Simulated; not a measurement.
# Ta on the C site in C: how the atoms around it move

Ta on the C site in C, a crystal with space group Fd3̄m: neutral, in a supercell of 128 atoms whose total spin moment was set to 1 μB. The atoms were relaxed with PBEsol.

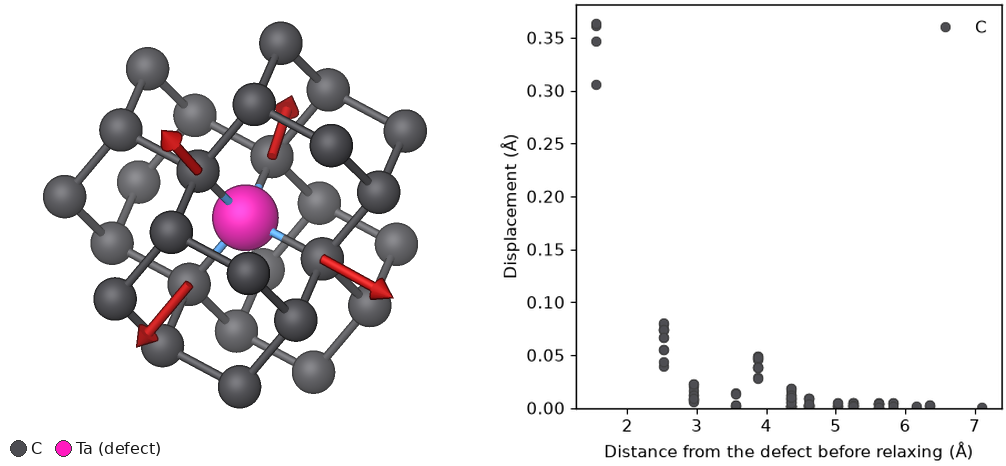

Left: the surroundings of the defect before relaxing, with arrows 4 times as long as the displacements. Right: how far each other atom moves.

The nearest neighbours of the Ta atom are four C. Their distance from it grows from 1.54 to 1.88 Å on average. The largest displacement of another atom is 0.36 Å; beyond 5.0 Å, half the shortest distance between a defect and its periodic image, no atom moves by more than 0.01 Å.

The run (relaxation of atoms, PBEsol, spin-polarised, TaC127, 128 atoms, k-mesh 1×1×1, cutoff 420 eV) took 7 min on 4 threads of Arm Neoverse V1, shared host.
